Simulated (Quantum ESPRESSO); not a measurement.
# Zr: relaxation of cell and atoms (part 1 of 3)

Zr (P6/mmm, 3 atoms in the cell), computed with Kohn-Sham DFT of a periodic cell, PBEsol, GBRV 1.5 PBEsol, no spin polarisation (Quantum ESPRESSO 7.5).

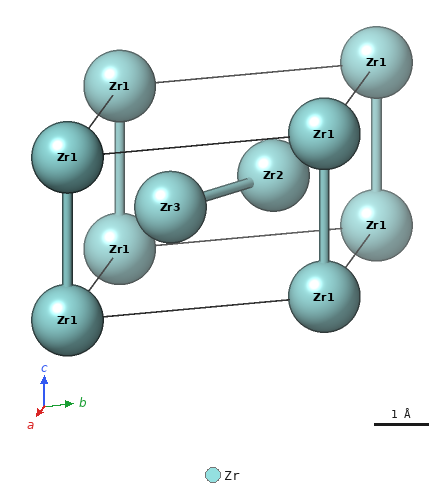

Figure 1. The structure (ball-and-stick view of the cell of the calculation, seen slightly off an axis; atoms are numbered from 1 in the order of the input). An atom can appear more than once, as a periodic image.

The input
```
&CONTROL
  calculation = 'vc-relax'
  prefix = 'pwscf'
  outdir = './tmp'
  pseudo_dir = './pseudo'
  tprnfor = .true.
  tstress = .true.
  disk_io = 'low'
  nstep = 40
  forc_conv_thr = 0.0004
  etot_conv_thr = 1d-05
/
&SYSTEM
  ibrav = 0
  nat = 3
  ntyp = 1
  ecutwfc = 45
  ecutrho = 360
  nbnd = 26
  occupations = 'smearing'
  smearing = 'gaussian'
  degauss = 0.00734986
/
&ELECTRONS
  conv_thr = 6d-10
  electron_maxstep = 120
  mixing_beta = 0.5
/
&IONS
  ion_dynamics = 'bfgs'
/
&CELL
  cell_dynamics = 'bfgs'
  press = 0
  press_conv_thr = 0.3
/
ATOMIC_SPECIES
Zr    91.2240 zr_pbesol_v1.uspp.F.UPF
CELL_PARAMETERS angstrom
   5.0330000000    0.0000000000    0.0000000000
  -2.5165000000    4.3587058572    0.0000000000
   0.0000000000    0.0000000000    3.1320000000
ATOMIC_POSITIONS crystal
Zr     0.0000000000    0.0000000000    0.0000000000
Zr     0.3333333333    0.6666666667    0.5000000000
Zr     0.6666666667    0.3333333333    0.5000000000
K_POINTS automatic
14 14 19 0 0 0
```

Machine: 1 thread of AMD EPYC (Zen 3), 192 GiB of memory available, shared host.

Command:
```bash
OMP_NUM_THREADS=1 pw.x -in pw.in > pw.out
```

What the program printed
```
This program is part of the open-source Quantum ESPRESSO suite
     for quantum simulation of materials; please cite
         "P. Giannozzi et al., J. Phys.:Condens. Matter 21 395502 (2009);
         "P. Giannozzi et al., J. Phys.:Condens. Matter 29 465901 (2017);
         "P. Giannozzi et al., J. Chem. Phys. 152 154105 (2020);
          URL
     in publications or presentations arising from this work. More details at

     Message from routine setup:
     using ibrav=0 with symmetry is DISCOURAGED, use correct ibrav instead

     G-vector sticks info
     --------------------
     sticks:   dense  smooth     PW     G-vecs:    dense   smooth      PW
     Sum        2233    1135    349                53303    18943    3133

     Using Slab Decomposition

     bravais-lattice index     =            0
     lattice parameter (alat)  =       9.5110  a.u.
     unit-cell volume          =     463.6634 (a.u.)^3
     number of atoms/cell      =            3
     number of atomic types    =            1
     number of electrons       =        36.00
     number of Kohn-Sham states=           26
     kinetic-energy cutoff     =      45.0000  Ry
     charge density cutoff     =     360.0000  Ry
     scf convergence threshold =      6.0E-10
     mixing beta               =       0.5000
     number of iterations used =            8  plain     mixing
     energy convergence thresh.=      1.0E-05
     force convergence thresh. =      4.0E-04
     press convergence thresh. =      3.0E-01
     Exchange-correlation= SLA  PW   PSX  PSC
                           (   1   4  10   8   0   0   0)
     nstep                     =           40

     celldm(1)=   9.510992  celldm(2)=   0.000000  celldm(3)=   0.000000
     celldm(4)=   0.000000  celldm(5)=   0.000000  celldm(6)=   0.000000

     crystal axes: (cart. coord. in units of alat)
               a(1) = (   1.000000   0.000000   0.000000 )
               a(2) = (  -0.500000   0.866025   0.000000 )
               a(3) = (   0.000000   0.000000   0.622293 )

     reciprocal axes: (cart. coord. in units 2 pi/alat)
               b(1) = (  1.000000  0.577350 -0.000000 )
               b(2) = (  0.000000  1.154701  0.000000 )
               b(3) = (  0.000000 -0.000000  1.606960 )

     PseudoPot. # 1 for Zr read from file:
     zr_pbesol_v1.uspp.F.UPF
     Pseudo is Ultrasoft + core correction, Zval = 12.0
     Generated by new atomic code, or converted to UPF format
     Using radial grid of  887 points,  6 beta functions with:
                l(1) =   0
                l(2) =   0
                l(3) =   1
                l(4) =   1
                l(5) =   2
                l(6) =   2
     Q(r) pseudized with  6 coefficients,  rinner =    1.200   1.200   1.200
                                                       1.200   1.200

     atomic species   valence    mass     pseudopotential
     Zr               12.00    91.22400     Zr( 1.00)

     24 Sym. Ops., with inversion, found

   Cartesian axes

     site n.     atom                  positions (alat units)
         1        Zr     tau(   1) = (   0.0000000   0.0000000   0.0000000  )
         2        Zr     tau(   2) = (  -0.0000000   0.5773503   0.3111464  )
         3        Zr     tau(   3) = (   0.5000000   0.2886751   0.3111464  )

     number of k points=   240  Gaussian smearing, width (Ry)=  0.0073

     Number of k-points >= 100: set verbosity='high' to print them.

     Dense  grid:    53303 G-vectors     FFT dimensions: (  60,  60,  36)

     Smooth grid:    18943 G-vectors     FFT dimensions: (  45,  45,  25)

     Initial potential from superposition of free atoms

     starting charge      35.9941, renormalised to      36.0000

     negative rho (up, down):  1.837E-01 0.000E+00
     Starting wfcs are   39 randomized atomic wfcs

     Self-consistent Calculation

     iteration #  1     ecut=    45.00 Ry     beta= 0.50
     Davidson diagonalization with overlap
     ethr =  1.00E-02,  avg # of iterations =  2.0

     Threshold (ethr) on eigenvalues was too large:
     Diagonalizing with lowered threshold

     Davidson diagonalization with overlap
     ethr =  1.84E-04,  avg # of iterations =  2.0

     negative rho (up, down):  1.846E-01 0.000E+00

     total energy              =    -297.38067017 Ry
     estimated scf accuracy    <       0.07282742 Ry

     iteration #  2     ecut=    45.00 Ry     beta= 0.50
     Davidson diagonalization with overlap
     ethr =  2.02E-04,  avg # of iterations =  2.6

     negative rho (up, down):  1.851E-01 0.000E+00

     total energy              =    -297.37087522 Ry
     estimated scf accuracy    <       0.10946298 Ry

     iteration #  3     ecut=    45.00 Ry     beta= 0.50
     Davidson diagonalization with overlap
     ethr =  2.02E-04,  avg # of iterations =  2.1

     negative rho (up, down):  1.862E-01 0.000E+00

     total energy              =    -297.39126106 Ry
     estimated scf accuracy    <       0.03500963 Ry

     iteration #  4     ecut=    45.00 Ry     beta= 0.50
     Davidson diagonalization with overlap
     ethr =  9.72E-05,  avg # of iterations =  1.0

     negative rho (up, down):  1.870E-01 0.000E+00

     total energy              =    -297.39429933 Ry
     estimated scf accuracy    <       0.00051462 Ry

     iteration #  5     ecut=    45.00 Ry     beta= 0.50
     Davidson diagonalization with overlap
     c_bands:  1 eigenvalues not converged
     c_bands:  1 eigenvalues not converged
     ethr =  1.43E-06,  avg # of iterations =  6.0

     negative rho (up, down):  1.870E-01 0.000E+00

     total energy              =    -297.39443441 Ry
     estimated scf accuracy    <       0.00035872 Ry

     iteration #  6     ecut=    45.00 Ry     beta= 0.50
     Davidson diagonalization with overlap
     ethr =  9.96E-07,  avg # of iterations =  1.2

     negative rho (up, down):  1.869E-01 0.000E+00

     total energy              =    -297.39445402 Ry
     estimated scf accuracy    <       0.00002031 Ry

     iteration #  7     ecut=    45.00 Ry     beta= 0.50
     Davidson diagonalization with overlap
     ethr =  5.64E-08,  avg # of iterations =  3.1

     negative rho (up, down):  1.868E-01 0.000E+00

     total energy              =    -297.39445697 Ry
     estimated scf accuracy    <       0.00000016 Ry

     iteration #  8     ecut=    45.00 Ry     beta= 0.50
     Davidson diagonalization with overlap
     ethr =  4.34E-10,  avg # of iterations =  4.3

     negative rho (up, down):  1.868E-01 0.000E+00

     total energy              =    -297.39445713 Ry
     estimated scf accuracy    <       0.00000003 Ry

     iteration #  9     ecut=    45.00 Ry     beta= 0.50
     Davidson diagonalization with overlap
     ethr =  7.37E-11,  avg # of iterations =  2.0

     negative rho (up, down):  1.868E-01 0.000E+00

     total energy              =    -297.39445713 Ry
     estimated scf accuracy    <       0.00000001 Ry

     iteration # 10     ecut=    45.00 Ry     beta= 0.50
     Davidson diagonalization with overlap
     ethr =  3.12E-11,  avg # of iterations =  1.3

     negative rho (up, down):  1.868E-01 0.000E+00

     total energy              =    -297.39445713 Ry
     estimated scf accuracy    <          1.1E-09 Ry

     iteration # 11     ecut=    45.00 Ry     beta= 0.50
     Davidson diagonalization with overlap
     ethr =  3.14E-12,  avg # of iterations =  2.2

     negative rho (up, down):  1.868E-01 0.000E+00

     End of self-consistent calculation

     Number of k-points >= 100: set verbosity='high' to print the bands.

     the Fermi energy is    14.1571 ev

!    total energy              =    -297.39445713 Ry
     estimated scf accuracy    <          7.3E-11 Ry
     smearing contrib. (-TS)   =      -0.00105623 Ry
     internal energy E=F+TS    =    -297.39340090 Ry

     The total energy is F=E-TS. E is the sum of the following terms:
     one-electron contribution =     -52.85044353 Ry
     hartree contribution      =      40.51056766 Ry
     xc contribution           =     -52.98956179 Ry
     ewald contribution        =    -232.06396324 Ry

     convergence has been achieved in  11 iterations

     negative rho (up, down):  1.868E-01 0.000E+00

     Forces acting on atoms (cartesian axes, Ry/au):

     atom    1 type  1   force =     0.00000000    0.00000000   -0.00000000
     atom    2 type  1   force =     0.00000000    0.00000000   -0.00000000
     atom    3 type  1   force =     0.00000000    0.00000000    0.00000000

     Total force =     0.000000     Total SCF correction =     0.000000

     Computing stress (Cartesian axis) and pressure

     negative rho (up, down):  1.868E-01 0.000E+00
          total   stress  (Ry/bohr**3)                   (kbar)     P=      -30.15
  -0.00022196   0.00000000  -0.00000000          -32.65        0.00       -0.00
   0.00000000  -0.00022196   0.00000000            0.00      -32.65        0.00
   0.00000000  -0.00000000  -0.00017089            0.00       -0.00      -25.14

     BFGS Geometry Optimization
     Energy error            =      1.5E-03 Ry
     Gradient error          =      2.8E-25 Ry/Bohr
     Cell gradient error     =      3.3E+01 kbar

     number of scf cycles    =   1
     number of bfgs steps    =   0

     enthalpy           new  =    -297.3944571326 Ry

     new trust radius        =       0.0238976666 bohr
     new conv_thr            =       0.0000000006 Ry

     new unit-cell volume =    456.57293 a.u.^3 (    67.65713 Ang^3 )
     density =      6.71685 g/cm^3

CELL_PARAMETERS (angstrom)
   5.005071281   0.000000000   0.000000000
  -2.502535641   4.334518877  -0.000000000
  -0.000000000   0.000000000   3.118619504

ATOMIC_POSITIONS (crystal)
Zr              -0.0000000000        0.0000000000       -0.0000000000
Zr               0.3333333333        0.6666666667        0.5000000000
Zr               0.6666666667        0.3333333333        0.5000000000

     NEW-OLD atomic charge density approx. for the potential
     New effective cutoffs (rho, wfc):  363.86   45.50

     negative rho (up, down):  1.862E-01 0.000E+00

     Self-consistent Calculation

     iteration #  1     ecut=    45.00 Ry     beta= 0.50
     Davidson diagonalization with overlap
     ethr =  1.00E-06,  avg # of iterations =  4.0

     Threshold (ethr) on eigenvalues was too large:
     Diagonalizing with lowered threshold

     Davidson diagonalization with overlap
     ethr =  2.93E-08,  avg # of iterations =  2.4

     negative rho (up, down):  1.862E-01 0.000E+00

     total energy              =    -297.39558458 Ry
     estimated scf accuracy    <       0.00001016 Ry

     iteration #  2     ecut=    45.00 Ry     beta= 0.50
     Davidson diagonalization with overlap
     ethr =  2.82E-08,  avg # of iterations =  2.0

     negative rho (up, down):  1.862E-01 0.000E+00

     total energy              =    -297.39558381 Ry
     estimated scf accuracy    <       0.00000703 Ry

     iteration #  3     ecut=    45.00 Ry     beta= 0.50
     Davidson diagonalization with overlap
     ethr =  1.95E-08,  avg # of iterations =  2.2

     negative rho (up, down):  1.862E-01 0.000E+00

     total energy              =    -297.39558497 Ry
     estimated scf accuracy    <       0.00000937 Ry

     iteration #  4     ecut=    45.00 Ry     beta= 0.50
     Davidson diagonalization with overlap
     ethr =  1.95E-08,  avg # of iterations =  1.2

     negative rho (up, down):  1.862E-01 0.000E+00

     total energy              =    -297.39558590 Ry
     estimated scf accuracy    <       0.00000005 Ry

     iteration #  5     ecut=    45.00 Ry     beta= 0.50
     Davidson diagonalization with overlap
     ethr =  1.37E-10,  avg # of iterations =  4.0

     negative rho (up, down):  1.862E-01 0.000E+00

     total energy              =    -297.39558592 Ry
     estimated scf accuracy    <       0.00000003 Ry

     iteration #  6     ecut=    45.00 Ry     beta= 0.50
     Davidson diagonalization with overlap
     ethr =  8.12E-11,  avg # of iterations =  1.3

     negative rho (up, down):  1.862E-01 0.000E+00

     total energy              =    -297.39558592 Ry
     estimated scf accuracy    <          1.2E-09 Ry

     iteration #  7     ecut=    45.00 Ry     beta= 0.50
     Davidson diagonalization with overlap
     ethr =  3.22E-12,  avg # of iterations =  3.5

     negative rho (up, down):  1.862E-01 0.000E+00

     End of self-consistent calculation

     Number of k-points >= 100: set verbosity='high' to print the bands.

     the Fermi energy is    14.4126 ev

!    total energy              =    -297.39558592 Ry
     estimated scf accuracy    <          1.5E-10 Ry
     smearing contrib. (-TS)   =      -0.00104683 Ry
     internal energy E=F+TS    =    -297.39453908 Ry

     The total energy is F=E-TS. E is the sum of the following terms:
     one-electron contribution =     -51.15870568 Ry
     hartree contribution      =      40.05227864 Ry
     xc contribution           =     -53.03365755 Ry
     ewald contribution        =    -233.25445449 Ry

     convergence has been achieved in   7 iterations

     negative rho (up, down):  1.862E-01 0.000E+00

     Forces acting on atoms (cartesian axes, Ry/au):

     atom    1 type  1   force =     0.00000000   -0.00000000    0.00000000
     atom    2 type  1   force =    -0.00000000   -0.00000000   -0.00000000
     atom    3 type  1   force =    -0.00000000    0.00000000    0.00000000

     Total force =     0.000000     Total SCF correction =     0.000000

     Computing stress (Cartesian axis) and pressure

     negative rho (up, down):  1.862E-01 0.000E+00
          total   stress  (Ry/bohr**3)                   (kbar)     P=      -15.76
  -0.00012096   0.00000000  -0.00000000          -17.79        0.00       -0.00
   0.00000000  -0.00012096  -0.00000000            0.00      -17.79       -0.00
  -0.00000000  -0.00000000  -0.00007939           -0.00       -0.00      -11.68

     Energy error            =      1.1E-03 Ry
     Gradient error          =      9.6E-25 Ry/Bohr
     Cell gradient error     =      1.8E+01 kbar

     number of scf cycles    =   2
     number of bfgs steps    =   1

     enthalpy           old  =    -297.3944571326 Ry
     enthalpy           new  =    -297.3955859174 Ry

     CASE: enthalpy          _new < enthalpy          _old

     new trust radius        =       0.0269983934 bohr
     new conv_thr            =            6.0E-12 Ry

     new unit-cell volume =    448.95636 a.u.^3 (    66.52847 Ang^3 )
     density =      6.83081 g/cm^3

CELL_PARAMETERS (angstrom)
   4.973451191   0.000000000   0.000000000
  -2.486725595   4.307135075  -0.000000000
  -0.000000000   0.000000000   3.105711979

ATOMIC_POSITIONS (crystal)
Zr              -0.0000000000       -0.0000000000       -0.0000000000
Zr               0.3333333333        0.6666666667        0.5000000000
Zr               0.6666666667        0.3333333333        0.5000000000

     NEW-OLD atomic charge density approx. for the potential
     New effective cutoffs (rho, wfc):  368.46   46.08
```
